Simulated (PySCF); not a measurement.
```xyz
6
charge -1, multiplicity 1
C     0.2967    0.1769   -0.9574
C    -0.0672    0.4506    0.3320
O    -1.1334    0.8525    0.8328
H     1.3331    0.1374   -1.1245
H    -0.3121    0.5336   -1.7740
H     0.8401    0.2588    1.0625
```

Geometry: a frame of a GFN2-xTB molecular-dynamics simulation, not a minimum.

Describe the molecule in this file.

Formula C2H3O(-). As SMILES it reads `C=C[O-]`. It has no ring. Among its groups: alkene. Coordination, clear cases only: 1 C trigonal planar.

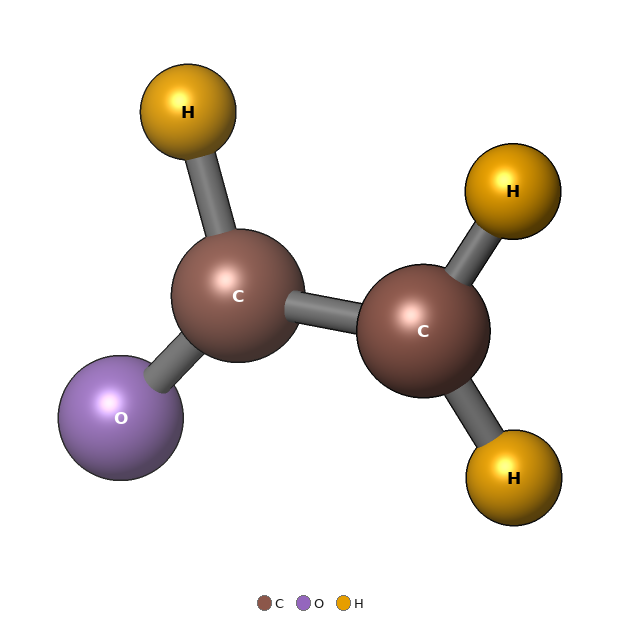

The PBE0/pcSseg-1 NMR shielding run behind this (6 atoms in its input) took 4.8 s of wall time on one thread (processor not recorded).
